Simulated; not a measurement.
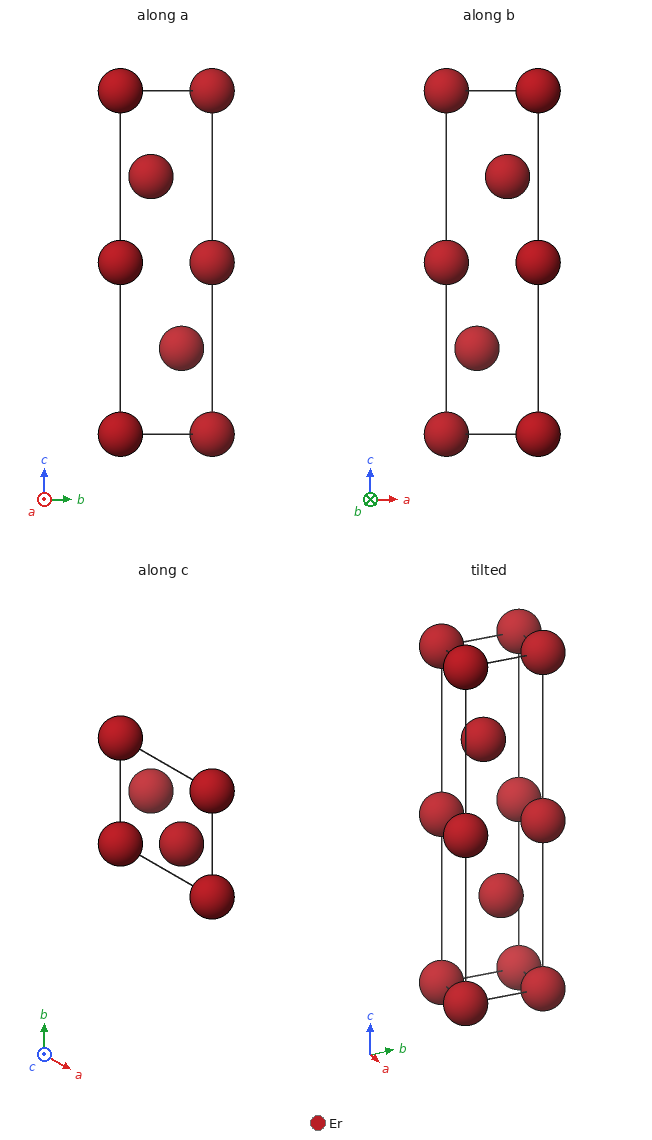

Drawn in the spheres-only manner and seen along the a axis, along the b axis, along the c axis and slightly off an axis. Atoms at the boundary of the conventional unit cell (the box) are drawn once for each face, edge or corner they touch.

Lattice parameters: a = 3.6442 Å, b = 3.6442 Å, c = 11.8202 Å, α = 90.000°, β = 90.000°, γ = 120.000°.

### Record the structure as a CIF in P1 with every atom of the cell.

```cif
data_structure
_symmetry_space_group_name_H-M 'P 1'
_symmetry_Int_Tables_number 1
_cell_length_a 3.6442
_cell_length_b 3.6442
_cell_length_c 11.8202
_cell_angle_alpha 90.000
_cell_angle_beta 90.000
_cell_angle_gamma 120.000
_cell_volume 135.94
loop_
_atom_site_label
_atom_site_type_symbol
_atom_site_fract_x
_atom_site_fract_y
_atom_site_fract_z
_atom_site_occupancy
Er1 Er 0.0000 0.0000 0.0000 1
Er2 Er 0.0000 0.0000 0.5000 1
Er3 Er 0.3333 0.6667 0.2500 1
Er4 Er 0.6667 0.3333 0.7500 1
```

The initial geometry was a structure type filled with this element by a generator (whether the element takes this form wasn't checked). It was relaxed at fixed volume with DFT r2SCAN, scalar-relativistic, plane waves, PAW.

Timing: the r2SCAN fixed-volume relaxation behind this (4 atoms in its input) took 11 min (wall time) on 4 threads (processor not recorded). The program was a development build.
